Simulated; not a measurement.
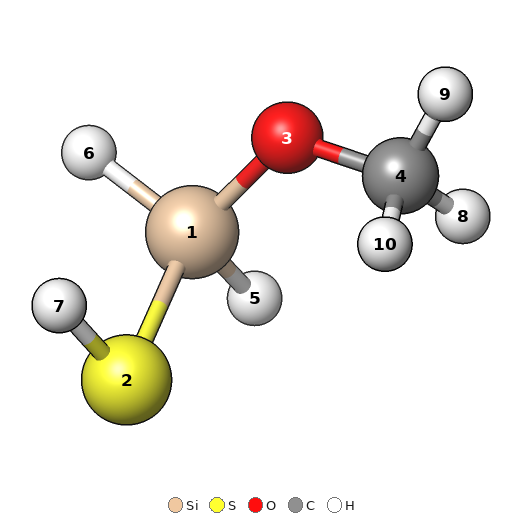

Numbered structure. Computed geometry: PBE0-D4/def2-TZVP optimisation.

### Describe the coordination of atom 4.

C4 has 4 neighbours (O3 at 1.41, H8 at 1.10, H9 at 1.09, H10 at 1.09 Å); the arrangement is tetrahedral.

### How are the neighbours of atom 2 arranged?

S2 has 2 neighbours (Si1 at 2.13, H7 at 1.34 Å); the arrangement is bent.

### How are the neighbours of atom 1 arranged?

Si1 has 4 neighbours (S2 at 2.13, O3 at 1.64, H5 at 1.49, H6 at 1.48 Å); the arrangement is tetrahedral.

### Describe the coordination of atom 3.

O3 has 2 neighbours (Si1 at 1.64, C4 at 1.41 Å); the arrangement is bent.

### What is the dihedral angle S2–Si1–O3–C4?

59° in size, that is gauche.

A run of the PBE0-D4/def2-TZVP relaxation behind this (10 atoms in its input) took 33 s on 4 threads of Arm Neoverse V1. The host was shared with other jobs. The program was a development build.
